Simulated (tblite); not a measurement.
**Run report: CH5BGeO3, geometry relaxation**

CH5BGeO3, multiplicity 3, computed with GFN2-xTB geometry optimisation, gas phase (tblite 0.8.0).

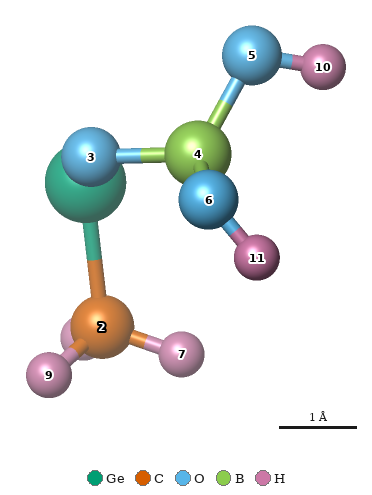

The structure as given in the input (ball-and-stick view, seen at an oblique angle; atoms are numbered from 1 in the order of the input). Sticks mark near contacts. Bond lengths as drawn: B–O 1.47 to 1.48 Å, C–Ge 1.93 Å, C–H 1.10 to 1.14 Å, Ge–O 1.78 Å and H–O 0.96 to 0.99 Å.

### Input file
```
{"job": {"kind": "relax", "xc": "GFN2-xTB", "basis": "xTB"}, "charge": 0, "multiplicity": 3}
Ge     1.036220     0.814979    -1.063251
C      2.199278    -0.049250     0.215035
O     -0.414856    -0.171976    -1.354575
B     -1.409045     0.001600    -0.276872
O     -2.292327     1.184780    -0.407864
O     -2.100556    -1.256733     0.045980
H      1.824289    -0.010857     1.253405
H      3.169286     0.545406     0.195027
H      2.438773    -1.096734    -0.055499
H     -2.503723     1.538255     0.455286
H     -1.967650    -1.499519     0.992749
```

The first line tells a small driver script what to run in tblite; the rest is the geometry in Å.

Run on 1 CPU thread, shared host.

Command:
```bash
OMP_NUM_THREADS=1 python <driver script> task.json out
```

### Output
```
step      E/eV     max force
  0    -544.75005    4.001
  1    -545.45469    3.284
  2    -545.95262    2.823
  3    -546.10222    1.019
  4    -546.15547    0.834
  5    -546.23513    0.574
  6    -546.25355    0.493
  7    -546.31861    0.786
  8    -546.35090    0.821
  9    -546.41246    1.204
 10    -546.44810    0.756
 11    -546.46866    0.585
 12    -546.48149    0.246
 13    -546.48952    0.239
 14    -546.49489    0.219
 15    -546.50172    0.241
 16    -546.50878    0.239
 17    -546.51536    0.244
 18    -546.52259    0.334
 19    -546.53236    0.419
 20    -546.54781    0.615
 21    -546.57074    0.853
 22    -546.60618    0.760
 23    -546.61377    1.716
 24    -546.63709    1.038
 25    -546.66632    0.387
 26    -546.67771    0.527
 27    -546.69198    0.590
 28    -546.69919    0.337
 29    -546.70686    0.464
 30    -546.71468    0.232
 31    -546.71938    0.153
 32    -546.72186    0.145
 33    -546.72365    0.090
 34    -546.72526    0.094
 35    -546.72639    0.081
 36    -546.72754    0.101
 37    -546.72862    0.092
 38    -546.72996    0.116
 39    -546.73155    0.161
 40    -546.73333    0.141
 41    -546.73604    0.162
 42    -546.73856    0.125
 43    -546.74098    0.101
 44    -546.74262    0.142
 45    -546.74474    0.158
 46    -546.74726    0.149
 47    -546.75123    0.162
 48    -546.75569    0.177
 49    -546.75963    0.204
 50    -546.76441    0.230
 51    -546.77161    0.259
 52    -546.77864    0.184
 53    -546.78260    0.171
 54    -546.78529    0.185
 55    -546.78765    0.144
 56    -546.78961    0.148
 57    -546.79189    0.117
 58    -546.79299    0.103
 59    -546.79413    0.101
 60    -546.79523    0.097
 61    -546.79645    0.084
 62    -546.79773    0.096
 63    -546.79854    0.080
 64    -546.79923    0.131
 65    -546.79986    0.138
 66    -546.80039    0.121
 67    -546.80092    0.086
 68    -546.80179    0.071
 69    -546.80302    0.084
 70    -546.80426    0.092
 71    -546.80498    0.079
 72    -546.80536    0.144
 73    -546.80581    0.086
 74    -546.80639    0.052
 75    -546.80730    0.067
 76    -546.80780    0.094
 77    -546.80857    0.155
 78    -546.81017    0.120
 79    -546.81338    0.361
 80    -546.81734    0.262
 81    -546.82600    0.262
 82    -546.83219    0.369
 83    -546.79657    1.088
 84    -546.83801    0.126
 85    -546.83989    0.172
 86    -546.84223    0.232
 87    -546.84590    0.255
 88    -546.84815    0.144
 89    -546.85080    0.212
 90    -546.85310    0.119
 91    -546.85400    0.216
 92    -546.85464    0.060
 93    -546.85483    0.079
 94    -546.85505    0.067
 95    -546.85518    0.038
 96    -546.85525    0.028
 97    -546.85532    0.026
 98    -546.85541    0.029
 99    -546.85553    0.036
100    -546.85566    0.039
101    -546.85577    0.027
102    -546.85584    0.021
103    -546.85590    0.023
104    -546.85595    0.029
105    -546.85603    0.034
106    -546.85611    0.026
107    -546.85618    0.028
108    -546.85626    0.022
109    -546.85633    0.022
110    -546.85639    0.023
111    -546.85644    0.025
112    -546.85649    0.023
113    -546.85657    0.029
114    -546.85670    0.037
115    -546.85690    0.045
116    -546.85714    0.054
117    -546.85741    0.054
118    -546.85769    0.042
119    -546.85794    0.040
120    -546.85808    0.023
121    -546.85813    0.025
122    -546.85815    0.011
123    -546.85817    0.010
124    -546.85819    0.010
125    -546.85822    0.010
126    -546.85825    0.012
127    -546.85828    0.015
128    -546.85830    0.015
129    -546.85832    0.013
130    -546.85834    0.013
131    -546.85837    0.015
132    -546.85839    0.014
133    -546.85842    0.014
134    -546.85846    0.020
135    -546.85852    0.025
136    -546.85859    0.025
137    -546.85867    0.026
138    -546.85877    0.029
139    -546.85890    0.034
140    -546.85905    0.032
141    -546.85921    0.030
142    -546.85934    0.030
143    -546.85940    0.021
144    -546.85944    0.018
145    -546.85948    0.025
146    -546.85951    0.020
147    -546.85956    0.013
148    -546.85959    0.013
149    -546.85962    0.008
150    -546.85963    0.007
```

### Trajectory as extended XYZ (Å, eV, eV/Å), 19 of the 26 frames kept, from step=0 to step=150
```
11
Properties=species:S:1:pos:R:3:forces:R:3 step=0 energy=-544.75005
Ge    1.0362    0.8150   -1.0633   -1.1310   1.2840  -1.1600
C     2.1993   -0.0492    0.2150    2.5740  -0.6630   1.6750
O    -0.4149   -0.1720   -1.3546   -1.7880  -0.0200   2.0810
B    -1.4090    0.0016   -0.2769   -1.8710  -0.6140  -3.4820
O    -2.2923    1.1848   -0.4079    2.4040  -1.4780   0.8880
O    -2.1006   -1.2567    0.0460    1.8740   1.6620   1.6080
H     1.8243   -0.0109    1.2534    0.0430  -0.0650  -0.4580
H     3.1693    0.5454    0.1950   -1.1130  -0.7400   0.0210
H     2.4388   -1.0967   -0.0555   -0.2470   0.5490   0.0960
H    -2.5037    1.5383    0.4553   -0.3830  -0.0300  -0.0790
H    -1.9676   -1.4995    0.9927   -0.3620   0.1160  -1.1900
11
Properties=species:S:1:pos:R:3:forces:R:3 step=6 energy=-546.25355
Ge    0.9873    0.9204   -1.1692    0.0560   0.0620  -0.0770
C     2.2878   -0.0794    0.2830    0.0730   0.0320  -0.0120
O    -0.4678   -0.1715   -1.2392   -0.1940  -0.0970   0.0480
B    -1.5750   -0.0616   -0.4820    0.3980   0.1430   0.2500
O    -2.0924    1.2068   -0.3449    0.3210  -0.1820   0.3040
O    -2.0333   -1.2198    0.0939   -0.2610   0.0000  -0.0920
H     1.8119   -0.0184    1.2598    0.0790  -0.0030  -0.2490
H     3.1816    0.5314    0.2044   -0.1120  -0.1940   0.0970
H     2.4295   -1.1012   -0.0592   -0.0630   0.2390   0.0520
H    -2.5646    1.4771    0.4447   -0.2360  -0.3710  -0.2230
H    -1.9853   -1.4838    1.0082   -0.0600   0.3700  -0.0990
11
Properties=species:S:1:pos:R:3:forces:R:3 step=18 energy=-546.52259
Ge    1.0517    0.9276   -1.1943   -0.2390   0.0910  -0.2150
C     2.2932   -0.0466    0.2396   -0.0170   0.0580  -0.0660
O    -0.3884   -0.2368   -1.1832    0.1120   0.1540   0.0780
B    -1.4693   -0.0805   -0.4229    0.1090  -0.0080  -0.0280
O    -1.8692    1.1891   -0.0839    0.0400  -0.2100  -0.0540
O    -2.1184   -1.2082    0.0449    0.1070  -0.0190   0.0630
H     1.7585    0.0372    1.1735    0.0250  -0.0730   0.0660
H     3.2188    0.5035    0.2265    0.0990  -0.0130   0.0360
H     2.3794   -1.0570   -0.1271    0.0310  -0.0750   0.0780
H    -2.7305    1.2376    0.3289    0.0000   0.0680   0.0730
H    -2.1461   -1.2661    0.9973   -0.2680   0.0280  -0.0320
11
Properties=species:S:1:pos:R:3:forces:R:3 step=24 energy=-546.63709
Ge    1.0431    0.9878   -1.2753    0.4130   0.2240   0.0690
C     2.2971   -0.0198    0.1939    0.0300   0.0100   0.0270
O    -0.2697   -0.2118   -1.0908   -0.5610  -0.4280   0.0680
B    -1.3843   -0.1321   -0.3672   -0.2240  -0.1380   0.3730
O    -1.8355    1.1133   -0.0182    0.0650   0.3700  -0.1640
O    -2.0137   -1.2610    0.1031    0.7070  -0.2060  -0.7320
H     1.7465    0.0516    1.1165   -0.0940   0.1250   0.1070
H     3.2441    0.4879    0.2208    0.0970   0.1140  -0.0510
H     2.3666   -1.0416   -0.1321    0.0180  -0.1450  -0.1860
H    -2.7163    1.2073    0.3420    0.0390  -0.1190   0.0750
H    -2.4984   -1.1816    0.9067   -0.4910   0.1920   0.4120
11
Properties=species:S:1:pos:R:3:forces:R:3 step=36 energy=-546.72754
Ge    1.0569    0.9800   -1.2553    0.0060   0.0300  -0.0170
C     2.3235   -0.0047    0.1783    0.0460  -0.0220   0.0350
O    -0.2631   -0.2586   -1.0325   -0.0020  -0.0320   0.0120
B    -1.3683   -0.1453   -0.3020    0.0020  -0.0270  -0.0100
O    -1.8485    1.1201   -0.0618   -0.0150  -0.0410  -0.0410
O    -1.9304   -1.2773    0.2111   -0.0930   0.0230  -0.0320
H     1.7634    0.0832    1.0974    0.0390   0.0100   0.0440
H     3.2733    0.5035    0.1962    0.0280   0.0390  -0.0260
H     2.3766   -1.0247   -0.1696    0.0320  -0.0190  -0.0220
H    -2.6748    1.1842    0.4137   -0.0390   0.0330   0.0510
H    -2.7290   -1.1606    0.7240   -0.0050   0.0060   0.0030
11
Properties=species:S:1:pos:R:3:forces:R:3 step=42 energy=-546.73856
Ge    1.0542    0.9609   -1.2326   -0.0510   0.0250   0.0070
C     2.3644    0.0034    0.1868    0.0200   0.0040  -0.0250
O    -0.2655   -0.2837   -1.0048   -0.0430  -0.0140   0.0360
B    -1.3948   -0.1568   -0.3126   -0.0550   0.0360   0.0240
O    -1.8904    1.1105   -0.1071    0.0480  -0.0010   0.0580
O    -1.9876   -1.2704    0.2041    0.0370  -0.1070  -0.0540
H     1.8372    0.0805    1.1269    0.0360   0.0030   0.0030
H     3.3034    0.5324    0.1677    0.0170   0.0040  -0.0110
H     2.4178   -1.0105   -0.1785    0.0530  -0.0260   0.0310
H    -2.6587    1.1789    0.4597   -0.0250   0.0290  -0.0690
H    -2.8004   -1.1452    0.6899   -0.0370   0.0470   0.0010
11
Properties=species:S:1:pos:R:3:forces:R:3 step=48 energy=-546.75569
Ge    1.0102    0.9340   -1.1840    0.0740  -0.0320   0.0890
C     2.4483    0.0183    0.1828   -0.0280   0.0500  -0.0470
O    -0.2794   -0.3458   -0.9348    0.0110   0.0590   0.0190
B    -1.4334   -0.1881   -0.2960    0.0120  -0.0540   0.0020
O    -1.8850    1.0901   -0.0560    0.0220   0.0200   0.0300
O    -2.1217   -1.2822    0.1419   -0.0450   0.0470   0.0170
H     1.9731    0.0931    1.1512    0.0160  -0.0330  -0.0430
H     3.3698    0.5762    0.1155   -0.0360  -0.0020  -0.0580
H     2.5161   -0.9952   -0.1840    0.0200   0.0200   0.0470
H    -2.7007    1.1534    0.4427    0.0330   0.0840  -0.0690
H    -2.9177   -1.0538    0.6201   -0.0780  -0.1590   0.0120
11
Properties=species:S:1:pos:R:3:forces:R:3 step=60 energy=-546.79523
Ge    0.9495    0.8462   -0.9860    0.0070  -0.0020  -0.0150
C     2.6060    0.0496    0.1520   -0.0460   0.0400  -0.0050
O    -0.3152   -0.4626   -0.7142   -0.0150  -0.0020   0.0960
B    -1.5313   -0.2377   -0.2172    0.0110  -0.0280  -0.0050
O    -1.8709    1.0797    0.0086    0.0350  -0.0410  -0.0410
O    -2.3624   -1.2842    0.0533    0.0670  -0.0080  -0.0380
H     2.2828    0.1141    1.1809    0.0270  -0.0240   0.0150
H     3.4440    0.6912   -0.0713    0.0080  -0.0020   0.0020
H     2.7426   -0.9670   -0.1827   -0.0300  -0.0200  -0.0310
H    -2.7370    1.2490    0.3740   -0.0880   0.0310   0.0280
H    -3.2284   -1.0783    0.4019    0.0240   0.0560  -0.0060
11
Properties=species:S:1:pos:R:3:forces:R:3 step=66 energy=-546.80039
Ge    0.9458    0.8339   -0.9738    0.0000   0.0480   0.0240
C     2.6063    0.0563    0.1433    0.0530  -0.0150   0.0230
O    -0.2955   -0.4750   -0.6369   -0.0050   0.0170   0.0180
B    -1.5297   -0.2427   -0.1954    0.0090  -0.0080   0.0060
O    -1.8753    1.0754    0.0187    0.0020  -0.0020  -0.0270
O    -2.3753   -1.2862    0.0272   -0.0970   0.0070   0.0720
H     2.3211    0.1059    1.1859   -0.0220  -0.0030  -0.0380
H     3.4412    0.6992   -0.0912    0.0030  -0.0240  -0.0100
H     2.7361   -0.9589   -0.2031   -0.0090   0.0120  -0.0060
H    -2.7539    1.2571    0.3517   -0.0120  -0.0190  -0.0100
H    -3.2410   -1.0651    0.3730    0.0780  -0.0140  -0.0520
11
Properties=species:S:1:pos:R:3:forces:R:3 step=72 energy=-546.80536
Ge    0.9287    0.8510   -0.9206   -0.0110   0.0280   0.0390
C     2.6309    0.0595    0.1256   -0.0200  -0.0090  -0.0210
O    -0.2718   -0.4825   -0.5199    0.0230  -0.0050  -0.0160
B    -1.5285   -0.2547   -0.1503   -0.0080   0.0210  -0.0110
O    -1.8913    1.0702   -0.0068   -0.0880   0.0200   0.0320
O    -2.3868   -1.2913    0.0598    0.1370  -0.0360  -0.0250
H     2.3582    0.0999    1.1702    0.0220  -0.0030   0.0130
H     3.4636    0.6984   -0.1242    0.0060  -0.0270   0.0000
H     2.7301   -0.9518   -0.2395    0.0250   0.0010  -0.0060
H    -2.7688    1.2543    0.3325    0.0420  -0.0180  -0.0650
H    -3.2846   -1.0530    0.2725   -0.1290   0.0280   0.0590
11
Properties=species:S:1:pos:R:3:forces:R:3 step=84 energy=-546.83801
Ge    0.8966    1.0323   -0.5027    0.0220  -0.0170  -0.0540
C     2.6948    0.0184    0.0753    0.1100   0.0500  -0.0360
O    -0.2380   -0.3704   -0.1741    0.0020   0.0400  -0.0380
B    -1.5510   -0.2155   -0.0693   -0.0580  -0.0260  -0.0040
O    -2.0242    1.0799   -0.1900   -0.0050  -0.0370   0.0910
O    -2.3620   -1.2892    0.1360    0.0300  -0.0680   0.0730
H     2.6249   -0.0381    1.1493    0.0470  -0.0540   0.1000
H     3.5139    0.6390   -0.2596   -0.0370  -0.0410   0.0150
H     2.6746   -0.9558   -0.3936   -0.0750   0.0810  -0.0330
H    -2.9557    1.2073   -0.0069    0.0080   0.0480  -0.0860
H    -3.2942   -1.1080    0.2350   -0.0440   0.0250  -0.0290
11
Properties=species:S:1:pos:R:3:forces:R:3 step=90 energy=-546.85310
Ge    0.9104    1.0989   -0.3546    0.0090  -0.0140   0.0260
C     2.7171    0.0065    0.0706   -0.0110   0.0720  -0.0120
O    -0.2399   -0.2919   -0.0463    0.0430  -0.0360  -0.0270
B    -1.5628   -0.1955   -0.0261    0.0320   0.0500   0.0300
O    -2.0697    1.0756   -0.2286   -0.0780  -0.0210   0.0000
O    -2.3373   -1.2955    0.1884   -0.1060   0.0370   0.0390
H     2.7497   -0.1319    1.1418   -0.0100  -0.0130  -0.0190
H     3.5301    0.6062   -0.3056    0.0250   0.0320   0.0170
H     2.5844   -0.9149   -0.4720   -0.0210  -0.0730  -0.0080
H    -3.0228    1.1762   -0.2092    0.0540   0.0010  -0.0110
H    -3.2795   -1.1338    0.2410    0.0640  -0.0350  -0.0320
11
Properties=species:S:1:pos:R:3:forces:R:3 step=102 energy=-546.85584
Ge    0.9078    1.1117   -0.2932   -0.0010   0.0020   0.0030
C     2.7177    0.0075    0.0538    0.0010   0.0080  -0.0030
O    -0.2377   -0.2816    0.0254    0.0050  -0.0130  -0.0050
B    -1.5615   -0.1890    0.0069   -0.0030   0.0000   0.0170
O    -2.0703    1.0701   -0.2529   -0.0050   0.0060  -0.0040
O    -2.3389   -1.2852    0.2338    0.0100  -0.0060  -0.0060
H     2.7733   -0.1577    1.1201   -0.0070  -0.0140  -0.0030
H     3.5307    0.6080   -0.3226    0.0000   0.0210   0.0000
H     2.5647   -0.9041   -0.5038    0.0000  -0.0120   0.0030
H    -3.0227    1.1685   -0.2550    0.0100  -0.0030  -0.0100
H    -3.2834   -1.1482    0.1870   -0.0090   0.0120   0.0080
11
Properties=species:S:1:pos:R:3:forces:R:3 step=108 energy=-546.85626
Ge    0.9017    1.1056   -0.2760   -0.0020  -0.0110   0.0110
C     2.7210    0.0088    0.0503   -0.0030   0.0080   0.0020
O    -0.2408   -0.2914    0.0482    0.0080   0.0040   0.0030
B    -1.5639   -0.1921    0.0187    0.0070  -0.0080  -0.0190
O    -2.0645    1.0689   -0.2509    0.0070  -0.0100   0.0020
O    -2.3496   -1.2846    0.2330    0.0030   0.0050   0.0050
H     2.7884   -0.1685    1.1140   -0.0090   0.0070   0.0000
H     3.5214    0.6251   -0.3280    0.0060   0.0010   0.0070
H     2.5747   -0.9009   -0.5123   -0.0020  -0.0030  -0.0170
H    -3.0166    1.1665   -0.2741    0.0030   0.0090  -0.0040
H    -3.2921   -1.1375    0.1765   -0.0170  -0.0010   0.0110
11
Properties=species:S:1:pos:R:3:forces:R:3 step=114 energy=-546.85670
Ge    0.8985    1.0984   -0.2557   -0.0230   0.0170  -0.0150
C     2.7213    0.0115    0.0463    0.0060  -0.0210  -0.0030
O    -0.2417   -0.3025    0.0571   -0.0110  -0.0240   0.0030
B    -1.5645   -0.1989    0.0186   -0.0040   0.0010   0.0050
O    -2.0555    1.0653   -0.2541    0.0000  -0.0010  -0.0080
O    -2.3599   -1.2843    0.2340   -0.0090   0.0070   0.0020
H     2.7893   -0.1744    1.1085    0.0070  -0.0080  -0.0010
H     3.5162    0.6397   -0.3251    0.0020  -0.0120   0.0090
H     2.5849   -0.8955   -0.5255    0.0020   0.0370   0.0050
H    -3.0067    1.1691   -0.2901    0.0070   0.0060   0.0000
H    -3.3021   -1.1284    0.1855    0.0220  -0.0030   0.0040
11
Properties=species:S:1:pos:R:3:forces:R:3 step=126 energy=-546.85825
Ge    0.8660    1.0757   -0.2533    0.0010  -0.0080  -0.0020
C     2.7157    0.0258    0.0410    0.0030   0.0020   0.0050
O    -0.2413   -0.3610    0.0703    0.0020   0.0070  -0.0010
B    -1.5605   -0.2263    0.0257    0.0020  -0.0030   0.0050
O    -2.0088    1.0509   -0.2693   -0.0110  -0.0050   0.0000
O    -2.3891   -1.2819    0.2552   -0.0020   0.0070   0.0000
H     2.7660   -0.2018    1.0962    0.0010  -0.0010  -0.0110
H     3.5039    0.6844   -0.2893   -0.0040  -0.0030   0.0070
H     2.6087   -0.8581   -0.5702    0.0070   0.0030  -0.0020
H    -2.9553    1.1904   -0.3097   -0.0010   0.0030  -0.0020
H    -3.3256   -1.0982    0.2029    0.0020  -0.0010   0.0000
11
Properties=species:S:1:pos:R:3:forces:R:3 step=132 energy=-546.85839
Ge    0.8643    1.0683   -0.2506    0.0010   0.0050  -0.0070
C     2.7178    0.0271    0.0415    0.0000  -0.0030  -0.0090
O    -0.2434   -0.3686    0.0675   -0.0090   0.0020   0.0110
B    -1.5624   -0.2296    0.0258   -0.0060   0.0040  -0.0090
O    -2.0074    1.0470   -0.2777   -0.0010   0.0070   0.0050
O    -2.3956   -1.2791    0.2645    0.0010  -0.0040   0.0010
H     2.7667   -0.2136    1.0933   -0.0040  -0.0030   0.0060
H     3.5012    0.6963   -0.2773    0.0100   0.0060   0.0050
H     2.6228   -0.8497   -0.5816    0.0040  -0.0050  -0.0030
H    -2.9532    1.1922   -0.3159    0.0060  -0.0060  -0.0010
H    -3.3310   -1.0903    0.2101   -0.0010  -0.0030   0.0020
11
Properties=species:S:1:pos:R:3:forces:R:3 step=144 energy=-546.85944
Ge    0.8750    1.0615   -0.3001   -0.0010   0.0090   0.0020
C     2.7203    0.0187    0.0330   -0.0030   0.0120   0.0010
O    -0.2458   -0.3465    0.0798    0.0010   0.0130  -0.0030
B    -1.5657   -0.2145    0.0360   -0.0020  -0.0180   0.0010
O    -2.0220    1.0467   -0.3081   -0.0050  -0.0050   0.0000
O    -2.3858   -1.2654    0.3131   -0.0110  -0.0020   0.0020
H     2.6994   -0.2785    1.0712   -0.0050  -0.0070   0.0050
H     3.5110    0.7164   -0.1930    0.0100   0.0050  -0.0030
H     2.6876   -0.8235   -0.6418    0.0020  -0.0130  -0.0050
H    -2.9695    1.1799   -0.3493    0.0080  -0.0030   0.0010
H    -3.3247   -1.0946    0.2585    0.0060   0.0100  -0.0010
11
Properties=species:S:1:pos:R:3:forces:R:3 step=150 energy=-546.85963
Ge    0.8747    1.0649   -0.3003   -0.0030   0.0000   0.0010
C     2.7195    0.0181    0.0272   -0.0030   0.0010  -0.0010
O    -0.2443   -0.3410    0.0947   -0.0010   0.0000   0.0010
B    -1.5645   -0.2148    0.0435    0.0020   0.0010   0.0000
O    -2.0213    1.0393   -0.3260    0.0000  -0.0040   0.0000
O    -2.3861   -1.2598    0.3383    0.0050   0.0030  -0.0020
H     2.6773   -0.3105    1.0552    0.0000   0.0000   0.0060
H     3.5123    0.7243   -0.1628    0.0030   0.0020   0.0000
H     2.7044   -0.8050   -0.6719    0.0000  -0.0050  -0.0040
H    -2.9685    1.1701   -0.3754   -0.0010  -0.0010   0.0010
H    -3.3239   -1.0858    0.2769   -0.0030   0.0020   0.0000
```

### Key numbers

| quantity | value |
| --- | --- |
| outcome | converged |
| total energy | −546.8596 eV |
| wall time | 2.5 s |
| peak memory | 0.18 GiB |

Hardware: one thread of Arm Neoverse V1. The machine was shared with other jobs.
